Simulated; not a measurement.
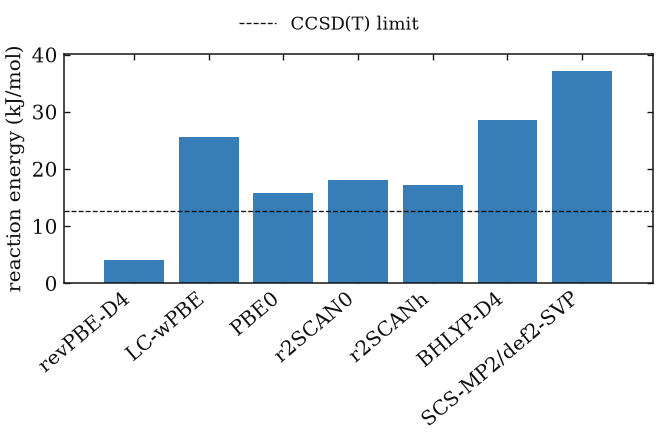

Electronic reaction energy of BSiH₄F (FB[SiH3]) + CH₄S (CS) → CH₇BSSi (CSB[SiH3]) + HF (F) (SMILES in brackets) at several levels (functionals in def2-TZVPP unless a basis is named), isolated molecules at PBE0-D4 triple-zeta geometries, minima by their frequencies, no zero-point or thermal terms. The line is frozen-core CCSD(T) at the basis limit (MP2 extrapolated from triple and quadruple zeta, plus CCSD(T) less MP2 in a smaller set). No dispersion term is added to LC-wPBE, PBE0, r2SCAN0 and r2SCANh. The distance of SCS-MP2/def2-SVP to the limit includes basis error. The limit lies 4.6 kJ/mol from CCSD(T)/def2-TZVPP, so the line itself is uncertain by a part of that.

Question: What do zero-point energy and temperature add?

Answer: Zero-point change 1.2 kJ/mol; at 298.15 K and 1 bar the CCSD(T) limit plus thermal terms gives an enthalpy of reaction of 16.4 and a free energy of 24.1 kJ/mol (harmonic PBE0-D4 modes, ideal gas).

Question: Give the values.

Answer:
| level | kJ/mol | less CCSD(T) limit |
| --- | --- | --- |
| revPBE-D4 | 4.1 | −8.5 |
| LC-wPBE | 25.6 | 13.0 |
| PBE0 | 15.9 | 3.3 |
| r2SCAN0 | 18.1 | 5.5 |
| r2SCANh | 17.3 | 4.7 |
| BHLYP-D4 | 28.6 | 16.0 |
| SCS-MP2/def2-SVP | 37.1 | 24.5 |
| CCSD(T) limit | 12.6 | 0.0 |

Note: one conformer of each flexible molecule.
